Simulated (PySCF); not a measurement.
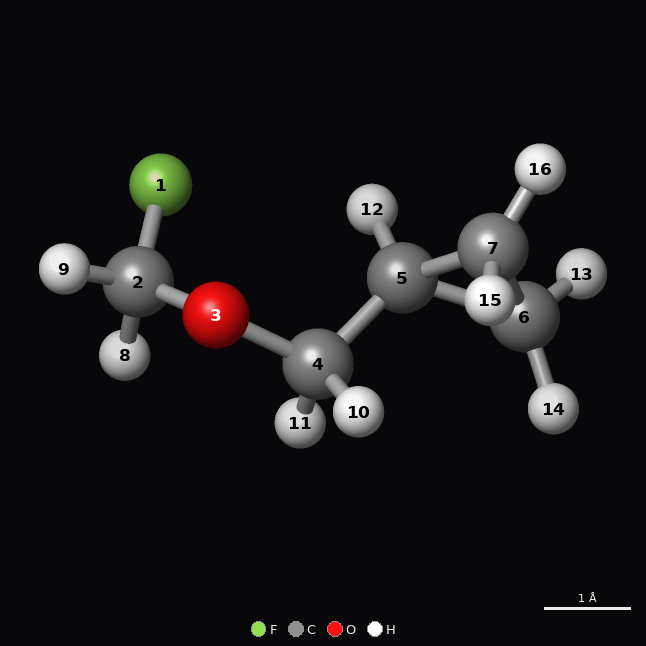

Orthographic view with a scale bar. Geometry: a frame of a GFN2-xTB molecular-dynamics simulation, not a minimum.

Reconstruct the coordinates (Å) as seen: x to the right, y up, z towards the viewer, origin at the mean of the atomic positions.

```xyz
16
C5H9FO
F   -2.24   1.35  -0.87
C   -2.50   0.22  -0.11
O   -1.59  -0.17   0.79
C   -0.40  -0.74   0.25
C    0.59   0.27  -0.24
C    2.01  -0.19  -0.49
C    1.64   0.61   0.75
H   -2.66  -0.64  -0.93
H   -3.36   0.37   0.52
H    0.07  -1.30   1.08
H   -0.61  -1.43  -0.60
H    0.23   1.06  -0.95
H    2.68   0.31  -1.18
H    2.35  -1.26  -0.42
H    1.61   0.00   1.62
H    2.20   1.54   0.80
```

The PBE0/pcSseg-1 NMR shielding run behind this (16 atoms in its input) needed 49 s (wall time) on one thread (processor not recorded).
